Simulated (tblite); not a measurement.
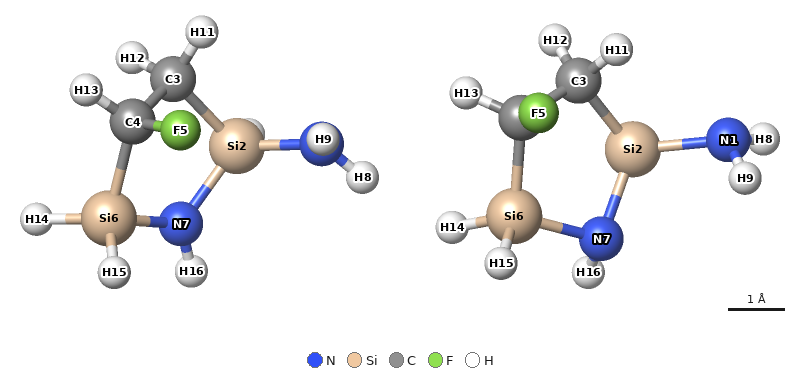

Two geometries of C2H9FN2Si2, drawn at one scale. One is the start of a relaxation, the other its converged end. The picture is a ball-and-stick view, seen at a tilt.

The calculation used GFN2-xTB geometry optimisation, gas phase in tblite 0.8.0. 

Question: Which one is relaxed?

Answer: The left one is the relaxed one. The energy falls by 20.8 kcal/mol in 108 geometry steps. An H atom moves most after the best rigid fit: 0.95 Å. Largest moves by element: H 0.95 Å, F 0.84 Å, N 0.62 Å, C 0.23 Å, Si 0.20 Å. Near-neighbour distances that change, for instance: N–Si 1.799 → 1.723 Å, C–Si 1.830 → 1.899 Å, C–Si 1.857 → 1.918 Å, H–N 1.045 → 1.007 Å. Among the angles between lasting bonds that change: Si–N–Si 100.7° → 118.4°, Si–N–H 105.3° → 120.6°, C–Si–N 108.3° → 95.8°. Groups turn about N–Si by about 50°, C–C by about 35°, C–Si by about 35°.

Timing: the GFN2-xTB geometry optimisation behind this (16 atoms in its input) took 1.4 s of wall time on one thread of Arm Neoverse N1, with a peak memory of 0.18 GiB. The host was shared, so the time is rough.
